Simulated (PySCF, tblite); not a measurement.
**C₂H₇FGeO: geometry, infrared bands, NMR shifts and spin-spin couplings**

Aim: predict the infrared bands, NMR shifts and spin-spin couplings of C₂H₇FGeO (`CO[C@@H](F)[GeH3]`).

Programs: tblite 0.8.0 and PySCF 2.14.0, with density-fitted response routines of our own. Each step states its level of theory. These are calculated values for one molecule in the gas phase, unless marked as measured. Atoms count from 0, in the outputs and in this text.

### 1 The starting structure

12 atoms, charge 0, multiplicity 1; geometry from: force field or distance geometry start.

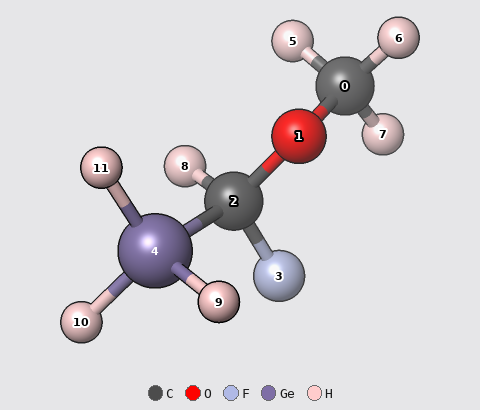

As it starts; carbon dark grey, oxygen red, fluorine light blue, germanium purple, hydrogen pink, atoms numbered.

### 2 Optimising the geometry with GFN2-xTB

What the job is given:

```
{"job": {"kind": "relax", "xc": "GFN2-xTB", "basis": "xTB"}, "charge": 0, "multiplicity": 1}
C      1.807800     0.867100     0.341700
O      0.423500     0.663300     0.587200
C     -0.022400    -0.441900    -0.158900
F      0.454900    -1.616700     0.352600
Ge    -1.974500    -0.482900    -0.070200
H      1.964900     1.158600    -0.720700
H      2.151700     1.711400     0.974400
H      2.411500    -0.021100     0.608300
H      0.256400    -0.355600    -1.234900
H     -2.425400    -0.624400     1.403900
H     -2.500800    -1.689300    -0.899000
H     -2.546400     0.830900    -0.666100
```

On the command line:

```sh
> OMP_NUM_THREADS=1 python probes_run.py task.json out
```

One launch serves the whole session: the jobs run in the order shown.

Log:

```text
step      E/eV     max force
  0    -504.81439    1.463
  1    -504.91988    0.852
  2    -504.97925    0.386
  3    -504.99055    0.252
  4    -504.99998    0.236
  5    -505.00356    0.198
  6    -505.00730    0.168
  7    -505.01002    0.176
  8    -505.01244    0.131
  9    -505.01422    0.135
 10    -505.01578    0.117
 11    -505.01714    0.097
 12    -505.01830    0.093
 13    -505.01932    0.103
 14    -505.02053    0.096
 15    -505.02203    0.123
 16    -505.02355    0.110
 17    -505.02471    0.072
 18    -505.02548    0.080
 19    -505.02623    0.080
 20    -505.02721    0.102
 21    -505.02821    0.105
 22    -505.02900    0.065
 23    -505.02971    0.091
 24    -505.03053    0.100
 25    -505.03148    0.095
 26    -505.03236    0.084
 27    -505.03293    0.063
 28    -505.03330    0.059
 29    -505.03373    0.063
 30    -505.03427    0.079
 31    -505.03477    0.075
 32    -505.03509    0.053
 33    -505.03530    0.035
 34    -505.03545    0.033
 35    -505.03558    0.027
 36    -505.03567    0.023
 37    -505.03575    0.027
 38    -505.03582    0.023
 39    -505.03591    0.020
 40    -505.03597    0.019
 41    -505.03602    0.019
 42    -505.03607    0.023
 43    -505.03616    0.029
 44    -505.03629    0.031
 45    -505.03643    0.036
 46    -505.03655    0.033
 47    -505.03668    0.032
 48    -505.03683    0.041
 49    -505.03697    0.034
 50    -505.03705    0.017
 51    -505.03709    0.015
 52    -505.03712    0.016
 53    -505.03717    0.021
 54    -505.03723    0.024
 55    -505.03730    0.019
 56    -505.03735    0.018
 57    -505.03739    0.017
 58    -505.03743    0.015
 59    -505.03748    0.017
 60    -505.03752    0.016
 61    -505.03755    0.015
 62    -505.03757    0.013
 63    -505.03760    0.012
 64    -505.03761    0.007
```

Step by step: (not every step is listed)

```
step  energy from step 0 (eV)  largest force (eV/Å)
   0                   0.0000                1.4635
   1                  -0.1055                0.8519
   2                  -0.1649                0.3863
   3                  -0.1762                0.2515
   4                  -0.1856                0.2363
   5                  -0.1892                0.1980
   6                  -0.1929                0.1678
   7                  -0.1956                0.1755
   8                  -0.1981                0.1314
  13                  -0.2049                0.1029
  18                  -0.2111                0.0801
  23                  -0.2153                0.0907
  28                  -0.2189                0.0588
  33                  -0.2209                0.0348
  38                  -0.2214                0.0230
  43                  -0.2218                0.0294
  48                  -0.2224                0.0408
  53                  -0.2228                0.0212
  58                  -0.2230                0.0151
  59                  -0.2231                0.0167
  60                  -0.2231                0.0158
  61                  -0.2232                0.0154
  62                  -0.2232                0.0126
  63                  -0.2232                0.0116
  64                  -0.2232                0.0073
```

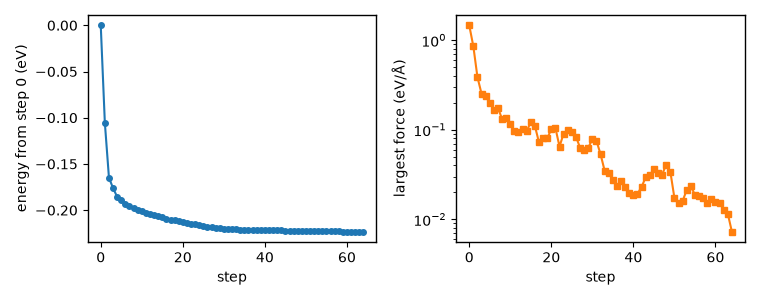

Energy and force, step by step.

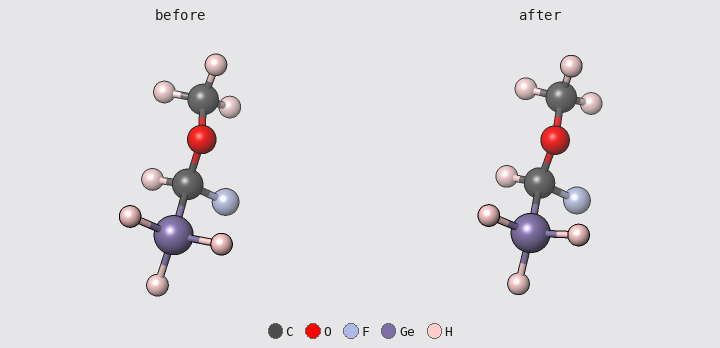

The geometry before (left) and after (right).

Close pairs (by a distance rule), those that changed most:

```
   bond  before (Å)  after (Å)  change (Å)
 Ge4–H9       1.548      1.486      -0.062
Ge4–H10       1.555      1.494      -0.062
Ge4–H11       1.552      1.490      -0.061
  O1–C2       1.406      1.369      -0.037
 C2–Ge4       1.955      1.986      +0.031
  C2–F3       1.367      1.395      +0.028
  C0–H6       1.110      1.087      -0.022
  C0–H5       1.113      1.096      -0.017
```

The final coordinates are the input of the step that follows.

### 3 Infrared spectrum with GFN2-xTB

What the job is given:

```
{"job": {"kind": "ir", "xc": "GFN2-xTB", "basis": "xTB"}, "charge": 0, "multiplicity": 1}
C      1.790093     0.874314     0.389615
O      0.402205     0.597430     0.467537
C     -0.026913    -0.448452    -0.304718
F      0.496250    -1.652076     0.168942
Ge    -1.996309    -0.467916    -0.050416
H      2.082615     1.074957    -0.646869
H      1.963057     1.756697     1.001132
H      2.375921     0.035907     0.775622
H      0.338778    -0.384984    -1.342070
H     -2.260684    -0.524519     1.410351
H     -2.606266    -1.650734    -0.728395
H     -2.557549     0.788692    -0.622629
```

Log:

```text
mode    cm-1     km/mol
  1      77.9      0.32
  2     116.2      4.05
  3     134.5      0.96
  4     178.5      1.65
  5     209.4      9.64
  6     325.1      5.79
  7     448.1     53.69
  8     515.5     91.46
  9     557.1     13.70
 10     691.6     59.71
 11     740.6    320.24
 12     829.2     92.96
 13     838.7     58.84
 14     915.9    175.60
 15     983.3     41.73
 16    1107.8     87.54
 17    1132.3      7.01
 18    1152.0     20.01
 19    1226.8     34.12
 20    1308.3      5.11
 21    1398.8      0.43
 22    1462.0      5.65
 23    1477.5      5.60
 24    2021.3     99.87
 25    2102.9    431.96
 26    2136.7    374.32
 27    2827.7     69.87
 28    2931.8     41.81
 29    2964.0     24.60
 30    3037.5     13.18
```

Which atoms move in the most intense modes:

```
cm⁻¹  km/mol                        atoms
 516    91.5  H10 39 %, H11 35 %, H9 10 %
 741   320.2  H9 33 %, H10 29 %, H11 28 %
 829    93.0  H10 49 %, H11 35 %, H9 12 %
 916   175.6             C2 61 %, F3 28 %
1108    87.5    O1 41 %, C2 20 %, C0 19 %
2021    99.9  H10 53 %, H11 31 %, H9 15 %
2103   432.0           H11 54 %, H10 42 %
2137   374.3            H9 81 %, H11 13 %
```

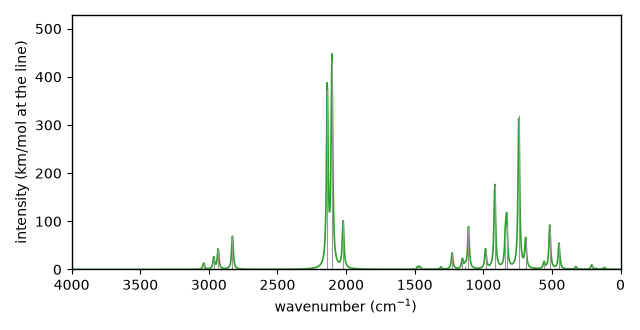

The infrared spectrum from these modes, unscaled. Lines are broadened to a width of 14 cm⁻¹ (Lorentzian).

### 4 Nuclear shieldings: PBE0/pcSseg-1

Same as in step 3 but for these lines:

```diff
@@ -1,2 +1,2 @@
-{"job": {"kind": "ir", "xc": "GFN2-xTB", "basis": "xTB"}, "charge": 0, "multiplicity": 1}
+{"job": {"kind": "nmr", "xc": "PBE0", "basis": "pcSseg-1"}, "charge": 0, "multiplicity": 1}
 C      1.790093     0.874314     0.389615
```

Level: GIAO PBE0/pcSseg-1 NMR shielding, non-relativistic, gas phase.

Log:

```text
coarse grid: 45560 points
cycle   1  E = -2331.5754764861  dE = -2.112e-01  |g| = 1.041e+00  |ddm| = 3.020e+00
cycle   2  E = -2331.4911960577  dE =  8.428e-02  |g| = 1.227e+00  |ddm| = 1.105e+00
cycle   3  E = -2331.6761513407  dE = -1.850e-01  |g| = 1.517e-01  |ddm| = 7.208e-01
cycle   4  E = -2331.6794927818  dE = -3.341e-03  |g| = 5.465e-02  |ddm| = 9.174e-02
cycle   5  E = -2331.6798074957  dE = -3.147e-04  |g| = 7.594e-03  |ddm| = 3.060e-02
cycle   6  E = -2331.6798151916  dE = -7.696e-06  |g| = 3.469e-03  |ddm| = 6.940e-03
cycle   7  E = -2331.6798169401  dE = -1.748e-06  |g| = 7.039e-04  |ddm| = 2.190e-03
final grid: 95872 points
cycle   8  E = -2331.6798709648  dE =  5.734e-08  |g| = 1.000e-03  |ddm| = 1.233e-03
cycle   9  E = -2331.6798707332  dE =  2.316e-07  |g| = 1.578e-03  |ddm| = 1.448e-03
cycle  10  E = -2331.6798711234  dE = -3.902e-07  |g| = 7.229e-05  |ddm| = 8.848e-04
cycle  11  E = -2331.6798711244  dE = -9.477e-10  |g| = 1.874e-05  |ddm| = 6.500e-05
converged SCF energy = -2331.6798711244

GIAO shielding tensors (ppm)
atom      isotropic    diamagn.    paramagn.     s11        s22        s33       span
  0 C      127.146     244.757    -117.610     86.906    110.535    183.999     97.093
  1 O      254.152     398.551    -144.400    185.495    276.602    300.358    114.863
  2 C       67.145     245.953    -178.808     42.021     70.129     89.284     47.263
  3 F      340.358     476.628    -136.270    233.983    356.889    430.203    196.221
  4 Ge    1568.143    2754.224   -1186.080   1506.588   1534.807   1663.035    156.447
  5 H       28.580      29.373      -0.793     24.932     26.322     34.485      9.552
  6 H       27.852      28.770      -0.918     23.844     25.655     34.057     10.214
  7 H       27.555      29.188      -1.634     23.079     25.945     33.641     10.562
  8 H       25.881      31.076      -5.196     24.238     25.614     27.791      3.553
  9 H       28.155      28.657      -0.503     21.756     23.686     39.022     17.267
 10 H       28.075      28.159      -0.084     21.569     22.835     39.822     18.253
 11 H       28.201      28.618      -0.417     21.602     23.292     39.709     18.108
```

Run time: 34 s. Hardware: 1 thread of Arm Neoverse N1, shared host; peak memory 0.79 GiB.

The references, computed at this level on geometries of the same kind, shield at (ppm): ¹H TMS 31.72, ¹³C TMS 186.9, ¹⁹F CFCl3 170.9, ¹⁷O H2O 336.1, ⁷³Ge GeMe4 1331. Their shielding less the atom's gives the shift. The references are single molecules in the gas phase, so shifts against H2O, NH3, PH3, H3PO4 or CFCl3 are not on the usual liquid scales and can be off by tens of ppm. Atoms listed in one row are averaged.

```
       atoms                                     environment  σ (ppm)  δ (ppm)
          C2                 sp3 CH bonded to F and Ge and O     67.1    119.8
          C0                       methyl carbon bonded to O    127.1     59.8
          H8  hydrogen on an sp3 CH bonded to F and Ge and O    25.88     5.84
  H5, H6, H7         hydrogen on a methyl carbon bonded to O    28.00     3.72
H9, H10, H11             hydrogen on a germanium bonded to C    28.14     3.57
          O1                                    ether oxygen    254.2     81.9
          F3                       fluorine on an sp3 carbon    340.4   -169.4
         Ge4                      germanium bonded to C, 3 H     1568     -237
```

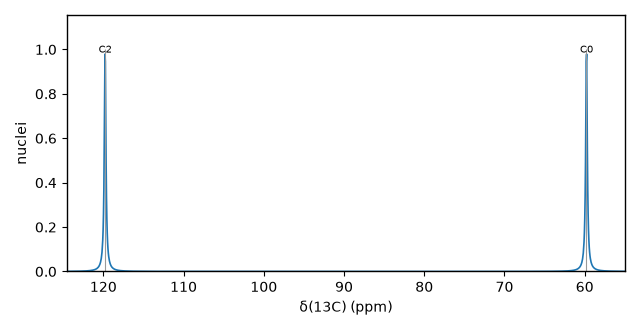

¹³C lines at the computed shifts, without couplings. Lines are broadened to a width of 0.24 ppm (Lorentzian).

Charges from the same density, by scheme (e):

```
atoms  Mulliken    IAO  Hirshfeld  ESP fit
   C0     -0.03  -0.21      -0.04    -0.20
   O1     -0.51  -0.37      -0.14    -0.25
   C2      0.17   0.12       0.05     0.16
   F3     -0.35  -0.34      -0.14    -0.23
  Ge4      0.31   0.50       0.29     0.18
```

Mulliken charges:

```
atom  value (e)
  C0      -0.03
  O1      -0.51
  C2       0.17
  F3      -0.35
 Ge4       0.31
  H5       0.09
  H6       0.13
  H7       0.12
  H8       0.10
  H9       0.00
 H10      -0.02
 H11      -0.02
```

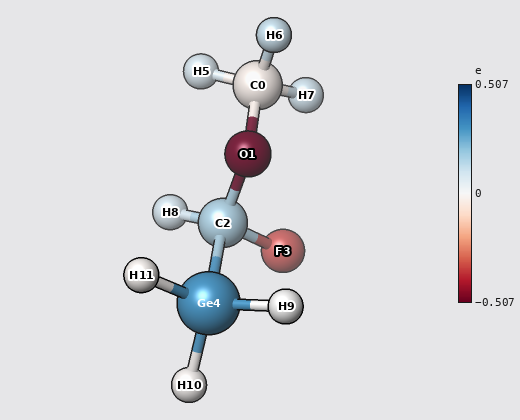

Mulliken charges, as colours on the atoms.

Mayer bond orders: C0–O1 0.89, O1–C2 0.98, C2–F3 0.83, C2–Ge4 0.82.

The fields below are evaluated on a grid from the run's orbitals.

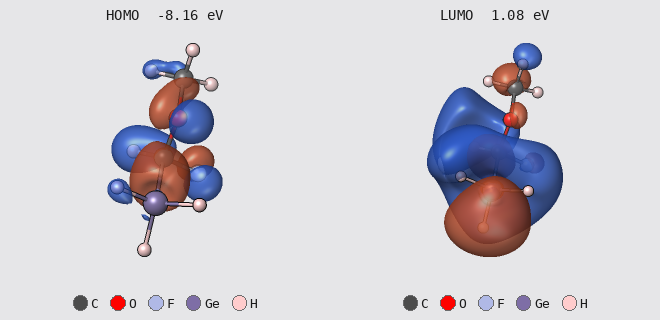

PBE0/pcSseg-1 orbitals near the gap, drawn at the value that encloses 70 % of each; the two colours are the two signs.

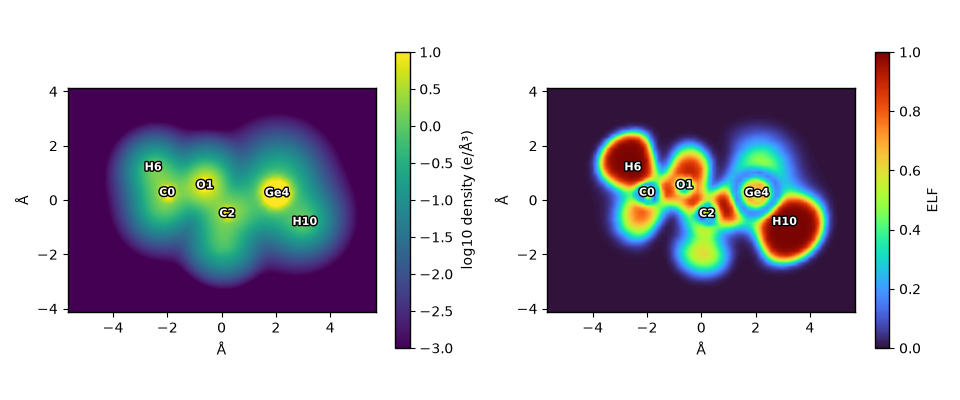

Density (left) and ELF (right) in a plane through or near 6 of the atoms.

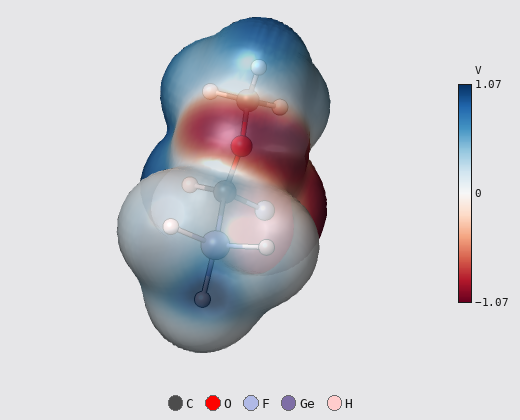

The potential that a unit positive charge feels on the 0.002 e/bohr³ surface, from -1.07 V near O1 to 1.05 V near H8.

### 5 J couplings: B3LYP/pcSseg-1+pcJ-1

Same as in step 4 but for these lines:

```diff
@@ -1,2 +1,2 @@
-{"job": {"kind": "nmr", "xc": "PBE0", "basis": "pcSseg-1"}, "charge": 0, "multiplicity": 1}
+{"job": {"kind": "j", "xc": "B3LYP", "basis": "pcJ-1"}, "charge": 0, "multiplicity": 1}
 C      1.790093     0.874314     0.389615
```

With the program's defaults for keys left out, this is: B3LYP/pcJ-1 Ge:pcSseg-1 indirect spin-spin coupling, non-relativistic, gas phase.

Log:

```text
coarse grid: 45560 points
cycle   1  E = -2332.1838744814  dE = -2.362e-01  |g| = 1.133e+00  |ddm| = 2.807e+00
cycle   2  E = -2332.0493841513  dE =  1.345e-01  |g| = 1.431e+00  |ddm| = 1.291e+00
cycle   3  E = -2332.2995317758  dE = -2.501e-01  |g| = 1.957e-01  |ddm| = 8.839e-01
cycle   4  E = -2332.3048589859  dE = -5.327e-03  |g| = 6.899e-02  |ddm| = 1.175e-01
cycle   5  E = -2332.3053541977  dE = -4.952e-04  |g| = 1.210e-02  |ddm| = 4.035e-02
cycle   6  E = -2332.3053735350  dE = -1.934e-05  |g| = 5.426e-03  |ddm| = 1.009e-02
cycle   7  E = -2332.3053775771  dE = -4.042e-06  |g| = 7.724e-04  |ddm| = 3.184e-03
final grid: 95872 points
cycle   8  E = -2332.3054114769  dE =  5.716e-08  |g| = 1.064e-03  |ddm| = 1.428e-03
cycle   9  E = -2332.3054111884  dE =  2.885e-07  |g| = 1.736e-03  |ddm| = 1.687e-03
cycle  10  E = -2332.3054116664  dE = -4.780e-07  |g| = 1.273e-04  |ddm| = 1.004e-03
cycle  11  E = -2332.3054116694  dE = -3.036e-09  |g| = 3.080e-05  |ddm| = 1.127e-04
cycle  12  E = -2332.3054116696  dE = -1.110e-10  |g| = 3.079e-06  |ddm| = 1.549e-05
converged SCF energy = -2332.3054116696

Indirect spin-spin couplings (Hz)
  i      j    bonds     total        FC       PSO       DSO        SD
  0 C    1 O    1     25.494    26.632    -1.007    -0.130         -
  0 C    2 C    2     -4.157    -3.851    -0.321     0.015         -
  0 C    3 F    3      3.539     3.810    -0.282     0.003     0.008
  0 C    5 H    1    142.586   141.544     0.228     0.815         -
  0 C    6 H    1    151.545   150.616     0.174     0.755         -
  0 C    7 H    1    150.354   149.393     0.142     0.819         -
  0 C    8 H    3      6.344     6.215     0.023     0.106         -
  0 C    9 H    4     -0.278    -0.241     0.230    -0.268         -
  0 C   10 H    4      2.423     2.674     0.273    -0.524         -
  0 C   11 H    4     -0.446    -0.388     0.199    -0.258         -
  1 O    2 C    1     35.389    31.639     3.959    -0.209         -
  1 O    3 F    2    -34.570   -10.002   -14.338    -0.020   -10.209
  1 O    5 H    2     -2.785    -2.107    -0.757     0.080         -
  1 O    6 H    2    -13.241   -12.486    -0.766     0.010         -
  1 O    7 H    2     -3.125    -2.494    -0.702     0.070         -
  1 O    8 H    2     -1.637    -1.765     0.098     0.030         -
  1 O    9 H    3     -0.666    -0.664     0.063    -0.066         -
  1 O   10 H    3    -13.006   -13.384    -0.096     0.473         -
  1 O   11 H    3      0.556     0.538     0.015     0.003         -
  2 C    3 F    1   -290.121  -319.894     9.918     1.244    18.611
  2 C    5 H    3      2.449     2.369    -0.123     0.202         -
  2 C    6 H    3     11.748    11.713     0.501    -0.466         -
  2 C    7 H    3      2.281     2.259    -0.059     0.082         -
  2 C    8 H    1    175.415   174.463    -0.781     1.733         -
  2 C    9 H    2      0.641     1.096    -0.034    -0.421         -
  2 C   10 H    2     10.726    11.255    -0.055    -0.474         -
  2 C   11 H    2     10.985    11.445    -0.062    -0.398         -
  3 F    5 H    4      5.133     4.088     1.950    -0.489    -0.416
  3 F    6 H    4      0.453     0.325     1.676    -1.371    -0.177
  3 F    7 H    4      2.402     1.505    -0.043     1.205    -0.264
  3 F    8 H    2     67.745    67.320     4.042    -0.052    -3.564
  3 F    9 H    3      0.737     1.120     0.238    -0.399    -0.221
  3 F   10 H    3     -1.831    -1.668     0.418    -0.337    -0.244
  3 F   11 H    3     27.792    30.516     0.538    -3.262     0.000
  5 H    6 H    2    -11.878   -11.964     2.632    -2.547         -
  5 H    7 H    2     -9.222    -9.384     2.458    -2.297         -
  5 H    8 H    4      0.600     0.197    -1.714     2.117         -
  5 H   10 H    5     -0.977    -0.227     0.749    -1.498         -
  6 H    7 H    2    -11.498   -11.602     2.614    -2.510         -
  6 H    8 H    4     -0.216    -0.279     1.693    -1.630         -
  6 H   10 H    5     -0.945    -0.039     1.007    -1.913         -
  7 H    8 H    4      0.486     0.368     0.414    -0.296         -
  7 H   10 H    5     -0.850    -0.132     0.852    -1.570         -
  7 H   11 H    5     -0.289     0.190     1.017    -1.497         -
  8 H    9 H    3      4.204     6.268     1.721    -3.785         -
  8 H   10 H    3     -1.484    -0.885     0.306    -0.904         -
  8 H   11 H    3     -1.318    -0.866     0.228    -0.680         -
  9 H   10 H    2      8.013    11.752     1.240    -4.979         -
  9 H   11 H    2      5.633     9.377     1.233    -4.976         -
 10 H   11 H    2      7.573    11.261     1.256    -4.944         -
```

It took 68 s on 1 thread of Arm Neoverse N1, shared host; peak memory 0.91 GiB.

Couplings of 1 Hz or more, nine at most for each number of bonds, with means over like pairs (isotopes 13C, 19F, 1H, 17O):

```
  pair  bonds  J (Hz)  Fermi contact (Hz)  dihedral (°)
 C2–F3      1  -290.1              -319.9             –
 C2–H8      1   175.4               174.5             –
 C0–H5      1   148.2               147.2             –
 O1–C2      1    35.4                31.6             –
 C0–O1      1    25.5                26.6             –
 F3–H8      2    67.7                67.3             –
 O1–F3      2   -34.6               -10.0             –
 H5–H6      2   -10.9               -11.0             –
 C2–H9      2     7.5                 7.9             –
H9–H10      2     7.1                10.8             –
 O1–H5      2    -6.4                -5.7             –
 C0–C2      2    -4.2                -3.9             –
 O1–H8      2    -1.6                -1.8             –
 F3–H9      3     8.9                10.0             –
 C0–H8      3     6.3                 6.2           -49
 C2–H5      3     5.5                 5.4             –
 O1–H9      3    -4.4                -4.5             –
 C0–F3      3     3.5                 3.8            67
 F3–H5      4     2.7                 2.0             –
```

The spin-dipole term was solved for some atoms only; pairs without it lack that part.

The response was solved for the nuclei of C, F, H alone, so couplings that need other nuclei can be missing.

Quadrupole couplings from the field gradients of the same density:

```
atom  isotope  eQq/h (MHz)     η
 Ge4     73Ge        -23.3  0.24
  O1      17O        -11.7  0.83
```

Joined with the shifts from before (PBE0/pcSseg-1, unscaled), the couplings predict the line list below for 500 MHz.

¹H NMR δ 5.84 (d, J = 67.7 Hz, 1H), 3.72 (d, J = 2.7 Hz, 3H), 3.57 (d, J = 8.9 Hz, 3H).

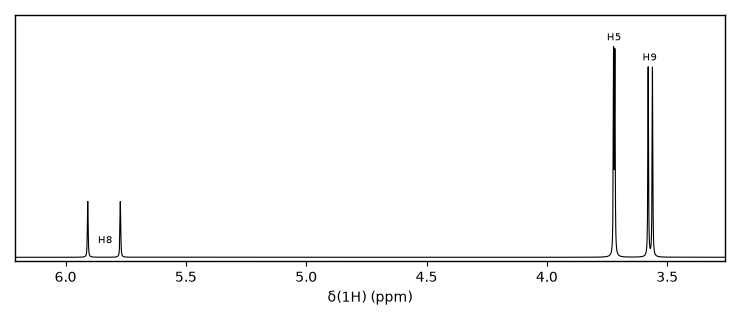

Simulated proton spectrum at 500 MHz, by exact diagonalisation of each spin system; lines 1.2 Hz wide, exchangeable protons uncoupled.

### 6 What came out

```
                                                              quantity                     value
                             strongest single infrared mode (GFN2-xTB)     2103 cm⁻¹, 432 km/mol
                                          zero-point energy (GFN2-xTB)             51.2 kcal/mol
                                ¹³C shifts against TMS (PBE0/pcSseg-1)           119.8, 59.8 ppm
¹H shifts against TMS (PBE0/pcSseg-1, means over atoms taken as alike)      5.84, 3.72, 3.57 ppm
                                ¹⁷O shifts against H2O (PBE0/pcSseg-1)                  81.9 ppm
                              ¹⁹F shifts against CFCl3 (PBE0/pcSseg-1)                -169.4 ppm
                             ⁷³Ge shifts against GeMe4 (PBE0/pcSseg-1)                  -237 ppm
                                 surface potential, least and greatest        -1.07 V and 1.05 V
                  largest coupling of the table (B3LYP/pcSseg-1+pcJ-1)  ¹J(C,F) C2–F3, -290.1 Hz
```

What this shows: Over 64 steps the energy fell by 0.223 eV; of the close pairs, Ge4–H9 changed most, 1.548 to 1.486 Å. All 30 modes are real, so the xTB geometry is a minimum. The strongest single mode, at 2103 cm⁻¹, moves mainly H11 and H10. GFN2-xTB is a fitted tight-binding method: band positions and strengths are rough. Its intensities can rank the bands wrongly. The most deshielded hydrogen is H8 (hydrogen on an sp3 CH bonded to F and Ge and O), at 5.84 ppm: its carbon carries F and O, hence the downfield position. At PBE0/pcSseg-1: Shielding is most anisotropic at F3 (span 196 ppm, paramagnetic term -136 ppm). In the run at B3LYP/pcSseg-1+pcJ-1, the largest coupling of the table is C2–F3, -290.1 Hz, of which the Fermi-contact term gives -319.9 Hz. Couplings across rotatable bonds belong to this one conformer; where others are populated, the observed values are averages. Spin-orbit coupling is left out, which matters for shieldings and couplings at and beside the heavy atoms.
